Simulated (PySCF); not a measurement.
**C$_{5}$H$_{10}$NPSi: density, localisation and related maps**

The calculation's input:

```
{"job": {"kind": "uv", "xc": "wB97X-D", "basis": "def2-SVPD", "nstates": 8, "ntriplets": 3}, "charge": 0, "multiplicity": 1}
C      0.261471    -0.187552    -3.163335
C     -0.152333    -0.083417    -2.039201
Si    -0.815864     0.031084    -0.298698
N     -2.011210     1.247519    -0.041666
P     -1.899957    -1.903766     0.137764
C      0.671171     0.384934     0.827547
C      0.590744     1.226571     1.847639
C      1.925401    -0.377483     0.528396
H      0.627193    -0.273025    -4.146647
H     -2.961789     1.053645    -0.310986
H     -1.782869     2.210638    -0.223563
H     -1.359620    -2.056976     1.402808
H     -0.928092    -2.703411    -0.436714
H      1.428325     1.416318     2.503081
H     -0.316468     1.762199     2.068407
H      2.731748    -0.096903     1.203250
H      2.240028    -0.196311    -0.498451
H      1.743363    -1.447749     0.628712
```

Command:

```sh
OMP_NUM_THREADS=1 python probes_run.py task.json out
```

Geometry: GFN2-xTB.

Theory: wB97X-D/def2-SVPD, SCF density, gas phase (PySCF 2.14.0).

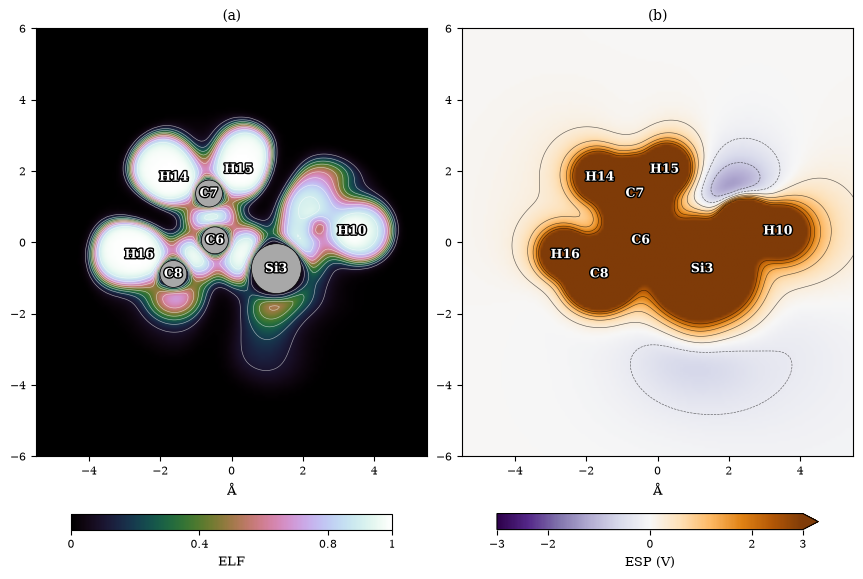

Figure 1. (a) electron localisation function; (b) molecular electrostatic potential on the plane of atoms C6, C8 and H16. Grey discs cover the atomic cores in the ELF map.

Question: Read the bonding off the picture.

Answer:
- The section cuts through Si, C and H sites.
- C–C (1.32 Å): the ELF peaks at about 0.90 between the atoms; a multiple bond.
- C–H (1.08 Å): the ELF climbs to about 1 towards the hydrogen, as it does in any bond to H; a covalent bond by its length.
- The ELF also peaks beside N4, away from the bonds: lone-pair regions.
- In this plane, outside the dense part of the molecule, the potential is most negative (−1.3 V) near N4, which lies off the plane.

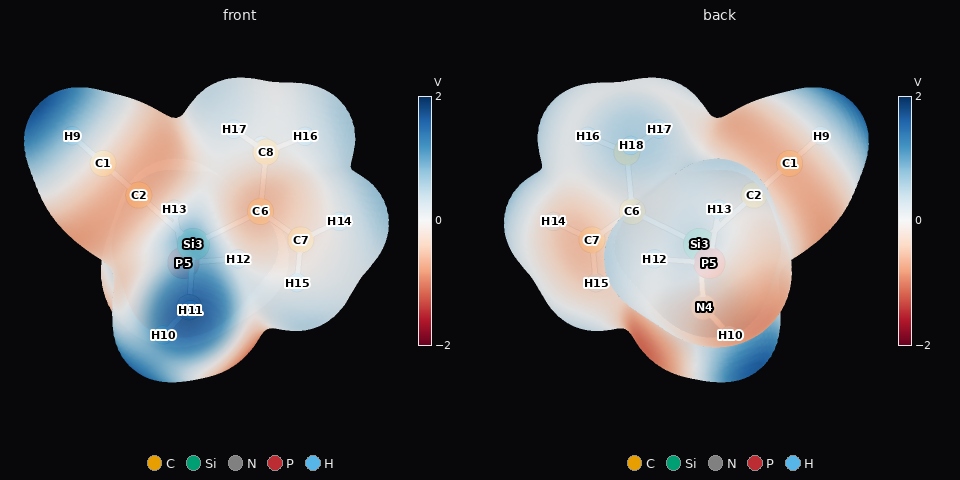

Figure 2. The electrostatic potential painted on the density surface at 0.002 e/bohr³, seen from the front and from behind; the colour scale runs from red (negative) to blue (positive).

Question: Which sites attract a positive test charge, and which a negative one?

Answer: A positive charge is drawn to the negative regions and a negative charge to the positive ones. The most negative region (about −1.1 V) lies over N4, the most positive (about +1.7 V) over H9, H10 and H11. N4 is a likely acceptor of a hydrogen bond.

Question: What dipole moment does the calculation give?

Answer: Its dipole moment is 1.21 D.

Timing: the TDDFT wB97X-D/def2-SVPD run behind this (18 atoms in its input) needed 3.2 min of wall time on one thread of Intel Xeon at 2.5 GHz, with a peak memory of 1.1 GiB. The host was shared with other jobs.
